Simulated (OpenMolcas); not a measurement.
# Run report: C$_{10}$H$_{22}$S, excited-state calculation (part 3 of 3)

Continued. System: C$_{10}$H$_{22}$S (1-Decanethiol), SMILES CCCCCCCCCCS. Method: CASSCF/ANO-XS-VDZ, DKH2 (OpenMolcas 26.06). The geometry comes from this level: GFN2-xTB.

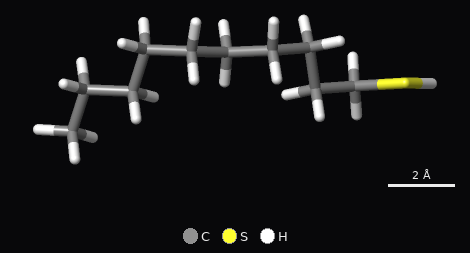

**Figure 1.** The structure (stick view, seen at a tilt).

Output, continued
```
                H25     H26     H27     H28     H29     H30     H31     H32     H33
      Total    0.8365  0.8437  0.8463  0.8168  0.8352  0.8110  0.7874  0.7795  0.9320

      N-E      0.1635  0.1563  0.1537  0.1832  0.1648  0.1890  0.2126  0.2205  0.0680

      Total electronic charge=   98.000000

      Total            charge=   -0.000000
--

      Expectation values of various properties for root number:  1
      -----------------------------------------------------------

++    Molecular properties:
      ---------------------

      Charge (e):
                      =   -0.0000
      Dipole Moment (debye):
      Origin of the operator (angstrom)=    0.0295   -0.7870   -0.3876
                   X= -1.2200E+00               Y=  4.0503E-01               Z=  1.4150E+00           Total=  1.9117E+00
      Quadrupole Moment (debye*angstrom):
      Origin of the operator (angstrom)=    0.0295   -0.7870   -0.3876
                  XX= -8.2604E+01              XY=  6.1018E+00              XZ=  1.1083E+00              YY= -8.3789E+01
                  YZ= -6.2569E+00              ZZ= -8.8331E+01
      In traceless form (debye*angstrom)
                  XX=  3.4554E+00              XY=  9.1526E+00              XZ=  1.6625E+00              YY=  1.6788E+00
                  YZ= -9.3853E+00              ZZ= -5.1342E+00
--

      LoProp population analysis for root number:  1
      -----------------------------------------------

++    LoProp analysis:
      ----------------

++    Static properties:
      ------------------

      LoProp Charges per center

                   C1       C2       C3       C4       C5       C6       C7       C8       C9       C10
      Nuclear      6.0000   6.0000   6.0000   6.0000   6.0000   6.0000   6.0000   6.0000   6.0000   6.0000
      Electronic  -6.3758  -6.2125  -6.2205  -6.2187  -6.2177  -6.2228  -6.2173  -6.2234  -6.2198  -6.2897

      Total       -0.3758  -0.2125  -0.2205  -0.2187  -0.2177  -0.2228  -0.2173  -0.2234  -0.2198  -0.2897

                   S11      H12      H13      H14      H15      H16      H17      H18      H19      H20
      Nuclear     16.0000   1.0000   1.0000   1.0000   1.0000   1.0000   1.0000   1.0000   1.0000   1.0000
      Electronic -16.0560  -0.8789  -0.8753  -0.8794  -0.8885  -0.8884  -0.8919  -0.8906  -0.8882  -0.8910

      Total       -0.0560   0.1211   0.1247   0.1206   0.1115   0.1116   0.1081   0.1094   0.1118   0.1090

                   H21      H22      H23      H24      H25      H26      H27      H28      H29      H30
      Nuclear      1.0000   1.0000   1.0000   1.0000   1.0000   1.0000   1.0000   1.0000   1.0000   1.0000
      Electronic  -0.8906  -0.8886  -0.8927  -0.8890  -0.8868  -0.8893  -0.8909  -0.8813  -0.8837  -0.8751

      Total        0.1094   0.1114   0.1073   0.1110   0.1132   0.1107   0.1091   0.1187   0.1163   0.1249

                   H31      H32      H33
      Nuclear      1.0000   1.0000   1.0000
      Electronic  -0.8720  -0.8681  -0.9457

      Total        0.1280   0.1319   0.0543
--

      Natural Bond Order analysis for root number:  1

++    Natural Bond Order analysis
      ---------------------------
      Based on LoProp computed density
      -------------------------------------------------------------------------------------
      Atom A       Atom B       Bond Order
      -------------------------------------------------------------------------------------
      NBO located      1.007 non-bonded electrons on atom C1
      NBO located      1.006 non-bonded electrons on atom C2
      NBO located      1.005 non-bonded electrons on atom C3
      NBO located      1.006 non-bonded electrons on atom C4
      NBO located      1.006 non-bonded electrons on atom C5
      NBO located      1.005 non-bonded electrons on atom C6
      NBO located      1.006 non-bonded electrons on atom C7
      NBO located      1.006 non-bonded electrons on atom C8
      NBO located      1.005 non-bonded electrons on atom C9
      NBO located      1.003 non-bonded electrons on atom C10
      NBO located      0.998 non-bonded electrons on atom S11
      NBO located      0.999 non-bonded electrons on atom S11
      NBO located      1.000 non-bonded electrons on atom S11
      NBO located      1.000 non-bonded electrons on atom S11
      NBO located      1.000 non-bonded electrons on atom S11
      The remaining   41.863 electrons are to be considered as diffuse
--

--

      Von Neumann Entropy (Root   2) =  1.19147

      Mulliken population analysis for root number:  2
      -----------------------------------------------

++    Molecular charges:
      ------------------

      Mulliken charges per centre
      ---------------------------

                C1      C2      C3      C4      C5      C6      C7      C8      C9      C10     S11     H12
      Total    6.4594  6.3192  6.3163  6.3135  6.3116  6.3297  6.3118  6.3179  6.3014  6.5316 15.7135  0.8460

      N-E     -0.4594 -0.3192 -0.3163 -0.3135 -0.3116 -0.3297 -0.3118 -0.3179 -0.3014 -0.5316  0.2865  0.1540

                H13     H14     H15     H16     H17     H18     H19     H20     H21     H22     H23     H24
      Total    0.8385  0.8468  0.8441  0.8444  0.8481  0.8373  0.8392  0.8468  0.8460  0.8392  0.8498  0.8238

      N-E      0.1615  0.1532  0.1559  0.1556  0.1519  0.1627  0.1608  0.1532  0.1540  0.1608  0.1502  0.1762

                H25     H26     H27     H28     H29     H30     H31     H32     H33
      Total    0.8364  0.8438  0.8470  0.8256  0.8373  0.8135  0.7919  0.7892  1.2393

      N-E      0.1636  0.1562  0.1530  0.1744  0.1627  0.1865  0.2081  0.2108 -0.2393

      Total electronic charge=   98.000000

      Total            charge=   -0.000000
--

      Expectation values of various properties for root number:  2
      -----------------------------------------------------------

++    Molecular properties:
      ---------------------

      Charge (e):
                      =   -0.0000
      Dipole Moment (debye):
      Origin of the operator (angstrom)=    0.0295   -0.7870   -0.3876
                   X=  6.5761E-03               Y=  2.1187E+00               Z=  9.1980E-01           Total=  2.3097E+00
      Quadrupole Moment (debye*angstrom):
      Origin of the operator (angstrom)=    0.0295   -0.7870   -0.3876
                  XX= -8.4076E+01              XY= -3.1391E+00              XZ=  1.0062E+00              YY= -1.0490E+02
                  YZ= -6.5141E+00              ZZ= -8.6598E+01
      In traceless form (debye*angstrom)
                  XX=  1.1672E+01              XY= -4.7087E+00              XZ=  1.5093E+00              YY= -1.9562E+01
                  YZ= -9.7711E+00              ZZ=  7.8900E+00
--

      LoProp population analysis for root number:  2
      -----------------------------------------------

++    LoProp analysis:
      ----------------

++    Static properties:
      ------------------

      LoProp Charges per center

                   C1       C2       C3       C4       C5       C6       C7       C8       C9       C10
      Nuclear      6.0000   6.0000   6.0000   6.0000   6.0000   6.0000   6.0000   6.0000   6.0000   6.0000
      Electronic  -6.3758  -6.2125  -6.2205  -6.2187  -6.2177  -6.2229  -6.2177  -6.2267  -6.2244  -6.3076

      Total       -0.3758  -0.2125  -0.2205  -0.2187  -0.2177  -0.2229  -0.2177  -0.2267  -0.2244  -0.3076

                   S11      H12      H13      H14      H15      H16      H17      H18      H19      H20
      Nuclear     16.0000   1.0000   1.0000   1.0000   1.0000   1.0000   1.0000   1.0000   1.0000   1.0000
      Electronic -15.7070  -0.8789  -0.8753  -0.8794  -0.8885  -0.8884  -0.8919  -0.8906  -0.8882  -0.8910

      Total        0.2930   0.1211   0.1247   0.1206   0.1115   0.1116   0.1081   0.1094   0.1118   0.1090

                   H21      H22      H23      H24      H25      H26      H27      H28      H29      H30
      Nuclear      1.0000   1.0000   1.0000   1.0000   1.0000   1.0000   1.0000   1.0000   1.0000   1.0000
      Electronic  -0.8906  -0.8886  -0.8927  -0.8890  -0.8868  -0.8893  -0.8912  -0.8846  -0.8848  -0.8751

      Total        0.1094   0.1114   0.1073   0.1110   0.1132   0.1107   0.1088   0.1154   0.1152   0.1249

                   H31      H32      H33
      Nuclear      1.0000   1.0000   1.0000
      Electronic  -0.8695  -0.8702  -1.2639

      Total        0.1305   0.1298  -0.2639
--

      Natural Bond Order analysis for root number:  2

++    Natural Bond Order analysis
      ---------------------------
      Based on LoProp computed density
      -------------------------------------------------------------------------------------
      Atom A       Atom B       Bond Order
      -------------------------------------------------------------------------------------
      NBO located      1.007 non-bonded electrons on atom C1
      NBO located      1.006 non-bonded electrons on atom C2
      NBO located      1.005 non-bonded electrons on atom C3
      NBO located      1.006 non-bonded electrons on atom C4
      NBO located      1.006 non-bonded electrons on atom C5
      NBO located      1.005 non-bonded electrons on atom C6
      NBO located      1.006 non-bonded electrons on atom C7
      NBO located      1.005 non-bonded electrons on atom C8
      NBO located      1.005 non-bonded electrons on atom C9
      NBO located      0.997 non-bonded electrons on atom C10
      NBO located      0.992 non-bonded electrons on atom S11
      NBO located      0.998 non-bonded electrons on atom S11
      NBO located      1.000 non-bonded electrons on atom S11
      NBO located      1.000 non-bonded electrons on atom S11
      NBO located      1.000 non-bonded electrons on atom S11
      The remaining   40.152 electrons are to be considered as diffuse
--

--

      Von Neumann Entropy (Root   3) =  1.23338

      Mulliken population analysis for root number:  3
      -----------------------------------------------

++    Molecular charges:
      ------------------

      Mulliken charges per centre
      ---------------------------

                C1      C2      C3      C4      C5      C6      C7      C8      C9      C10     S11     H12
      Total    6.4594  6.3192  6.3163  6.3135  6.3116  6.3295  6.3112  6.3202  6.2921  6.7339 15.7799  0.8460

      N-E     -0.4594 -0.3192 -0.3163 -0.3135 -0.3116 -0.3295 -0.3112 -0.3202 -0.2921 -0.7339  0.2201  0.1540

                H13     H14     H15     H16     H17     H18     H19     H20     H21     H22     H23     H24
      Total    0.8385  0.8468  0.8441  0.8444  0.8481  0.8373  0.8392  0.8468  0.8460  0.8392  0.8498  0.8244

      N-E      0.1615  0.1532  0.1559  0.1556  0.1519  0.1627  0.1608  0.1532  0.1540  0.1608  0.1502  0.1756

                H25     H26     H27     H28     H29     H30     H31     H32     H33
      Total    0.8364  0.8437  0.8464  0.8197  0.8373  0.8168  0.7770  0.7680  1.0172

      N-E      0.1636  0.1563  0.1536  0.1803  0.1627  0.1832  0.2230  0.2320 -0.0172

      Total electronic charge=   98.000000

      Total            charge=   -0.000000
--

      Expectation values of various properties for root number:  3
      -----------------------------------------------------------

++    Molecular properties:
      ---------------------

      Charge (e):
                      =   -0.0000
      Dipole Moment (debye):
      Origin of the operator (angstrom)=    0.0295   -0.7870   -0.3876
                   X= -2.8038E-01               Y=  2.0412E-01               Z=  2.8978E-01           Total=  4.5194E-01
      Quadrupole Moment (debye*angstrom):
      Origin of the operator (angstrom)=    0.0295   -0.7870   -0.3876
                  XX= -8.3012E+01              XY=  1.8487E+00              XZ=  2.5161E+00              YY= -8.5718E+01
                  YZ= -3.8730E+00              ZZ= -8.6889E+01
      In traceless form (debye*angstrom)
                  XX=  3.2913E+00              XY=  2.7731E+00              XZ=  3.7741E+00              YY= -7.6773E-01
                  YZ= -5.8095E+00              ZZ= -2.5236E+00
--

      LoProp population analysis for root number:  3
      -----------------------------------------------

++    LoProp analysis:
      ----------------

++    Static properties:
      ------------------

      LoProp Charges per center

                   C1       C2       C3       C4       C5       C6       C7       C8       C9       C10
      Nuclear      6.0000   6.0000   6.0000   6.0000   6.0000   6.0000   6.0000   6.0000   6.0000   6.0000
      Electronic  -6.3758  -6.2125  -6.2206  -6.2187  -6.2178  -6.2231  -6.2173  -6.2241  -6.2206  -6.5258

      Total       -0.3758  -0.2125  -0.2206  -0.2187  -0.2178  -0.2231  -0.2173  -0.2241  -0.2206  -0.5258

                   S11      H12      H13      H14      H15      H16      H17      H18      H19      H20
      Nuclear     16.0000   1.0000   1.0000   1.0000   1.0000   1.0000   1.0000   1.0000   1.0000   1.0000
      Electronic -15.7634  -0.8789  -0.8753  -0.8794  -0.8885  -0.8884  -0.8919  -0.8906  -0.8882  -0.8910

      Total        0.2366   0.1211   0.1247   0.1206   0.1115   0.1116   0.1081   0.1094   0.1118   0.1090

                   H21      H22      H23      H24      H25      H26      H27      H28      H29      H30
      Nuclear      1.0000   1.0000   1.0000   1.0000   1.0000   1.0000   1.0000   1.0000   1.0000   1.0000
      Electronic  -0.8906  -0.8887  -0.8927  -0.8894  -0.8868  -0.8893  -0.8909  -0.8827  -0.8862  -0.8829

      Total        0.1094   0.1113   0.1073   0.1106   0.1132   0.1107   0.1091   0.1173   0.1138   0.1171

                   H31      H32      H33
      Nuclear      1.0000   1.0000   1.0000
      Electronic  -0.8601  -0.8572  -1.0108

      Total        0.1399   0.1428  -0.0108
--

      Natural Bond Order analysis for root number:  3

++    Natural Bond Order analysis
      ---------------------------
      Based on LoProp computed density
      -------------------------------------------------------------------------------------
      Atom A       Atom B       Bond Order
      -------------------------------------------------------------------------------------
      NBO located      1.007 non-bonded electrons on atom C1
      NBO located      1.006 non-bonded electrons on atom C2
      NBO located      1.005 non-bonded electrons on atom C3
      NBO located      1.006 non-bonded electrons on atom C4
      NBO located      1.006 non-bonded electrons on atom C5
      NBO located      1.005 non-bonded electrons on atom C6
      NBO located      1.006 non-bonded electrons on atom C7
      NBO located      1.005 non-bonded electrons on atom C8
      NBO located      1.005 non-bonded electrons on atom C9
      NBO located      0.995 non-bonded electrons on atom C10
      NBO located      0.942 non-bonded electrons on atom S11
      NBO located      0.967 non-bonded electrons on atom S11
      NBO located      1.000 non-bonded electrons on atom S11
      NBO located      0.999 non-bonded electrons on atom S11
      NBO located      0.999 non-bonded electrons on atom S11
      NBO located      0.999 non-bonded electrons on atom S11
      The remaining   38.639 electrons are to be considered as diffuse
--

--

      Average orbitals are written to the RASORB file
      Natural orbitals for root   1 are written to the RASORB.1 file
      Natural orbitals for root   2 are written to the RASORB.2 file
      Natural orbitals for root   3 are written to the RASORB.3 file
      Spin density orbitals for root   1 are written to the SPDORB.1 file
      Spin density orbitals for root   2 are written to the SPDORB.2 file
      Spin density orbitals for root   3 are written to the SPDORB.3 file

--- Stop Module: rasscf /rc=_RC_ALL_IS_WELL_ ---
           step2.RasOrb.3 step2.rasscf.h5 step2.SpdOrb.1 step2.SpdOrb.2 step2.SpdOrb.3 xmldump
--- Module rasscf spent 47 seconds ---

.##################.
.# Happy landing! #.
.##################.

    Timing: Wall=49.73 User=48.40 System=1.31
```

Summary

```json
{"quantity": "outcome", "value": "converged"}
{"quantity": "total energy", "value": "−790.062600 hartree"}
{"quantity": "CASSCF energy", "value": "−790.062600 hartree"}
{"quantity": "basis functions", "value": "147"}
{"quantity": "hardware", "value": "1 thread of Arm Neoverse V1, 24 GiB of memory available, shared host"}
{"quantity": "wall time", "value": "50 s"}
{"quantity": "peak memory", "value": "0.083 GiB"}
```

Notes

Also noted for this run: an active orbital turned away from the chosen space.
